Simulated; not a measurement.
# CH₃+ (triplet): inputs that go wrong at distance C1–H3 = 2.041 Å

2 inputs are run for CH₃+ (triplet) as typed; the log has to tell whether the result can be used and what must change.

Method: the settings change from run to run; program: unnamed code, Gaussian basis.

## Step 1: The geometry

The geometry derives from a PBE0/def2-TZVP stationary point (not a proven minimum). One bond is set to the value named and the two fragments are kept rigid.

4 atoms, charge 1, spin multiplicity 3.

Atoms are counted from 1 here; the program's logs count them from 0.

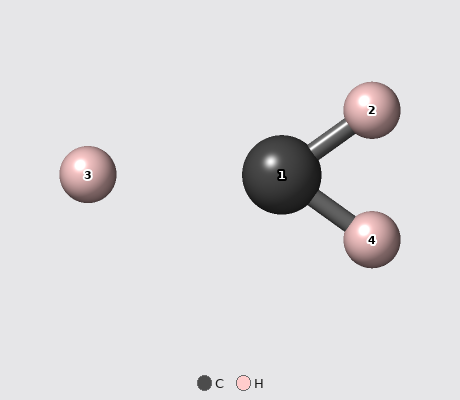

The geometry (carbon dark grey, hydrogen pink); atoms are numbered from 1 in the order of the file.

## Step 2: Try 1

Contents of in.yaml:

```yaml
crystal:
  periodic: [false, false, false]
  atoms:
    - {symbol: C, position_ang: [0.000000, 0.000000, -0.009448]}
    - {symbol: H, position_ang: [0.000000, 0.683459, -0.959483]}
    - {symbol: H, position_ang: [0.000000, 0.000000, 2.031552]}
    - {symbol: H, position_ang: [0.000000, -0.683459, -0.959483]}
basis:
  gaussian: {orbitals: def2-TZVP}
total_charge: 1
magnetization: {spin_polarized: false, initial_magnetization: 2}
correlation: {method: sc_nevpt2, electrons: valence, active_space: {window: {electrons: 4, orbitals: 4}, places: [1, 2]}}
scf: {omitted_lower_state_checks: [cluster_reference]}
```

Started as:

```bash
dft run in.yaml --threads 1 --pin off --events-out ev --progress --plain --max-ram 2393MiB
```

Output:

```text
Error: invalid value for `correlation.active_space`: name one of window, places and ras
```

Wall time 0.03 s (1 thread of Intel Xeon Platinum 8488C, shared host).

Diagnosis: The run was refused. The active space is defined twice. To mend it, keep one definition.

## Step 3: Try 2

Contents of in.yaml:

```yaml
crystal:
  periodic: [false, false, false]
  atoms:
    - {symbol: C, position_ang: [0.000000, 0.000000, -0.009448]}
    - {symbol: H, position_ang: [0.000000, 0.683459, -0.959483]}
    - {symbol: H, position_ang: [0.000000, 0.000000, 2.031552]}
    - {symbol: H, position_ang: [0.000000, -0.683459, -0.959483]}
basis:
  gaussian: {orbitals: "6-31++G**"}
total_charge: 1
magnetization: {spin_polarized: false, initial_magnetization: 2}
correlation: {method: fic_mrcisd_q, electrons: all, active_space: {window: {electrons: 4, orbitals: 4}, places: [1, 2]}}
```

Same command.

Output:

```text
Error: invalid value for `correlation.active_space`: name one of window, places and ras
```

Wall time 0.03 s (1 thread of Intel Xeon Platinum 8488C, shared host).

**Diagnosis.** The run was refused. The active space is defined twice. Cure: keep one definition.

## Step 4: How the runs ended

| try | level | ended | cause | time |
| --- | --- | --- | --- | --- |
| 1 | NEVPT2(4,4)/def2-TZVP | refused | the active space is defined twice | 0.03 s |
| 2 | MRCISD+Q(4,4)/6-31++G** | refused | the active space is defined twice | 0.03 s |

2 refused.
